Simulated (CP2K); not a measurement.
# Core excitations of benzaldehyde at the C K edge

The C K edge of one free molecule of benzaldehyde (C₇H₆O), computed by linear-response time-dependent DFT in CP2K (PBE with 45 % exact exchange, aug-cc-pVDZ basis) at a relaxed geometry; the core level is corrected by the GW2X method. Each line is drawn as a Gaussian of 0.6 eV full width. Dashed lines mark the ionisation thresholds.

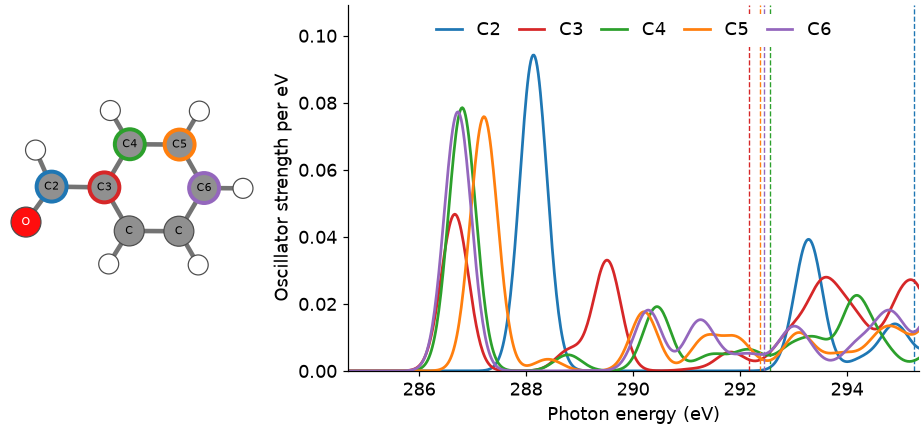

The first maxima lie at 286.7 eV for C3 (bonded to three C), 286.7 eV for C6 (bonded to two C and H), 286.8 eV for C4 (bonded to two C and H), 287.2 eV for C5 (bonded to two C and H) and 288.1 eV for C2 (bonded to C, O and H). The level of C2 is the deepest: its ionisation energy, 295.3 eV, exceeds that of C3 by 3.1 eV. C4 and C5 stand for several atoms each with the same bonds; the curves are for one atom. Against measured spectra such C 1s lines come out up to 2.5 eV too high, by how much varies from molecule to molecule. Vibrations aren't included. Past the threshold the finite basis replaces the continuum by separate lines, which shouldn't be read one by one.

Run time: 33 s on 4 threads of Arm Neoverse V2, shared host (CP2K, core-level spectrum, PBEh(45%), all-electron, C7H6O, 14 atoms, basis aug-cc-pVDZ).
